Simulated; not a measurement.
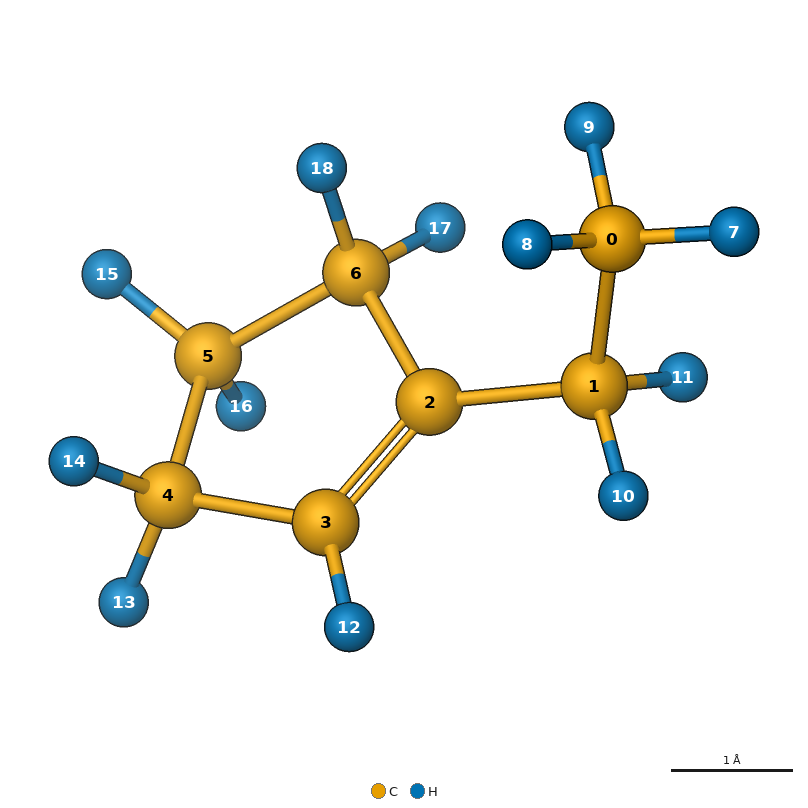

The picture shows the input geometry. Atoms are numbered from 0, in the order of the input.

Input:

```yaml
crystal:
  periodic: [false, false, false]
  atoms:
    - {symbol: C, position_ang: [-2.412722, -0.878039, -0.155332]}
    - {symbol: C, position_ang: [-1.013633, -1.448556, 0.055127]}
    - {symbol: C, position_ang: [0.059752, -0.418780, -0.037517]}
    - {symbol: C, position_ang: [1.054262, -0.373312, -0.921649]}
    - {symbol: C, position_ang: [1.921025, 0.838240, -0.751439]}
    - {symbol: C, position_ang: [1.506020, 1.357311, 0.634463]}
    - {symbol: C, position_ang: [0.105604, 0.779160, 0.875860]}
    - {symbol: H, position_ang: [-3.169467, -1.662360, -0.083360]}
    - {symbol: H, position_ang: [-2.499179, -0.412881, -1.140351]}
    - {symbol: H, position_ang: [-2.650162, -0.118782, 0.593553]}
    - {symbol: H, position_ang: [-0.820890, -2.238450, -0.676525]}
    - {symbol: H, position_ang: [-0.971013, -1.921396, 1.044851]}
    - {symbol: H, position_ang: [1.204648, -1.104318, -1.709265]}
    - {symbol: H, position_ang: [2.990424, 0.616121, -0.811858]}
    - {symbol: H, position_ang: [1.714239, 1.574133, -1.540059]}
    - {symbol: H, position_ang: [1.539927, 2.445431, 0.712454]}
    - {symbol: H, position_ang: [2.192359, 0.955870, 1.384768]}
    - {symbol: H, position_ang: [-0.069743, 0.516757, 1.924419]}
    - {symbol: H, position_ang: [-0.681450, 1.493831, 0.601860]}
basis:
  gaussian: {orbitals: def2-SVP}
magnetization: {spin_polarized: true, initial_magnetization: 0}
hamiltonian: {xc: {name: BLYP}, dispersion: d3bj}
md: {timestep: 2 fs, n_steps: 20, ensemble: nvt_langevin, temperature: 1000, initial_velocities: maxwell_boltzmann, friction: 0.01, seed: 703}
```

It was started with:

```sh
dft run in.yaml --threads 2 --pin off --events-out ev --progress --plain --max-ram 31744MiB --backend cpu
```

Result (its end):

```
mean field -7443.29189316 eV, -273.5359318293 hartree, gradient 2.2e-5 eV, S^2 0.000000; 1 other end points of the search recorded, 0 dependent functions left out
the calculation of the forces begins
reference -7443.29224842 eV, -273.5359448847 hartree; 27, 27 occupied and 131, 131 virtual orbitals, 1802 factors
md step    20: t =    40.00 fs  T =   880.3 K  F+E_penalty+E_count = -7444.20092668 eV  E_kin = 2.162066 eV  (34 SCF iters, 5 dispersion substeps)
Total energy: -7444.20128193 eV, -273.5693512502 hartree
Atom 0 at    -2.532767    -0.817862    -0.299878 Å, force     1.656341    -0.545150    -0.667176 eV/Å
Atom 1 at    -1.109893    -1.407204    -0.099741 Å, force     0.595003     0.246357     2.535021 eV/Å
Atom 2 at    -0.030463    -0.348809    -0.078603 Å, force    -0.902678     1.615991     2.054574 eV/Å
Atom 3 at     1.081847    -0.300918    -0.785630 Å, force     1.180090    -0.868846    -1.096842 eV/Å
Atom 4 at     2.128968     0.777995    -0.438862 Å, force    -2.126786     0.990192    -1.074801 eV/Å
Atom 5 at     1.475102     1.344190     0.816411 Å, force     0.634817     1.010443     3.742096 eV/Å
Atom 6 at     0.006432     0.984409     0.812590 Å, force    -0.859621    -0.250830    -2.344827 eV/Å
Atom 7 at    -3.037056    -1.696106    -0.611983 Å, force    -1.834951    -0.944743    -0.284063 eV/Å
Atom 8 at    -2.516191    -0.121666    -1.115297 Å, force    -0.027988     0.677870    -1.204277 eV/Å
Atom 9 at    -2.991832    -0.269515     0.505325 Å, force    -0.211642     0.021460     1.143321 eV/Å
Atom 10 at    -0.854782    -2.310389    -0.755518 Å, force    -0.320984     1.072376     0.333016 eV/Å
Atom 11 at    -1.106807    -1.806761     1.002364 Å, force     0.016001     0.093477    -1.380516 eV/Å
Atom 12 at     1.160512    -1.190588    -1.406542 Å, force     1.024267    -0.047492    -0.926875 eV/Å
Atom 13 at     3.036536     0.271612    -0.214069 Å, force     1.665084    -0.232047    -0.017176 eV/Å
Atom 14 at     2.234152     1.644934    -1.206064 Å, force     0.139065    -1.360785     0.532532 eV/Å
Atom 15 at     1.554022     2.455542     1.124561 Å, force     0.333091    -0.942258    -1.073692 eV/Å
Atom 16 at     1.877443     0.879614     1.805495 Å, force     0.013734     0.098486    -1.351507 eV/Å
Atom 17 at    -0.432690     1.069988     1.793040 Å, force    -0.600946    -0.492218     0.885330 eV/Å
Atom 18 at    -0.488871     1.765576     0.180784 Å, force    -0.371899    -0.142283     0.195861 eV/Å
Dipole moment:    -0.081281    -0.030631     0.045439 e Å
```

Self-consistency was reached.

Cost: the run behind this (19 atoms in its input) needed 99 s on 2 threads of AMD EPYC 7R13. The host was shared, so the time is rough. The program was a development build.
